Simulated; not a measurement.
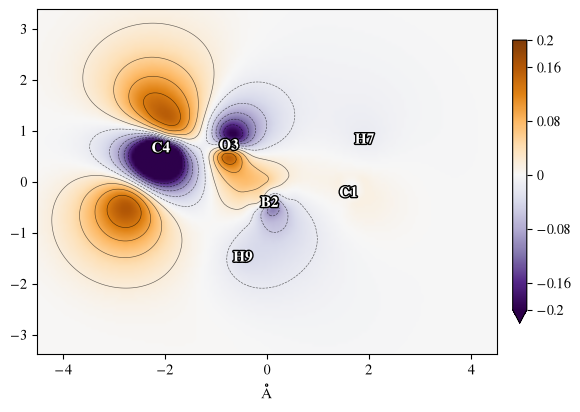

Figure 1: C2H5BO2 (SMILES CBOC=O). The LUMO on the plane of atoms C1, B2 and O3 (values in Å⁻³ᐟ²; the overall sign is arbitrary).

Geometry: PBE0-D4/def2-TZVP.

Theory: RKS PBE0-D4/def2-TZVPP.

```xyz
10

C    -1.3913   -0.9222    0.3042
B    -0.2655    0.1446    0.3145
O     0.6787    0.1106   -0.6943
C     1.8038    0.8632   -0.6726
O     2.3512    1.2563    0.3060
H    -1.3560   -1.4892    1.2425
H    -1.3361   -1.6225   -0.5303
H    -2.3737   -0.4375    0.3030
H    -0.1894    1.0162    1.1289
H     2.1614    1.0292   -1.6990
```

Question: What is the character of this orbital?

Answer: Its weight (Hirshfeld) is mainly on B2 (about 35 %), C4 (about 25 %), O5 (about 15 %) and O3 (about 5 %). Its energy is −1.08 eV.

The PBE0-D4/def2-TZVPP single point behind this (10 atoms in its input) needed 2.3 s of wall time on 2 threads of Intel Xeon Platinum 8488C. The host was shared with other jobs. The program was a development build.
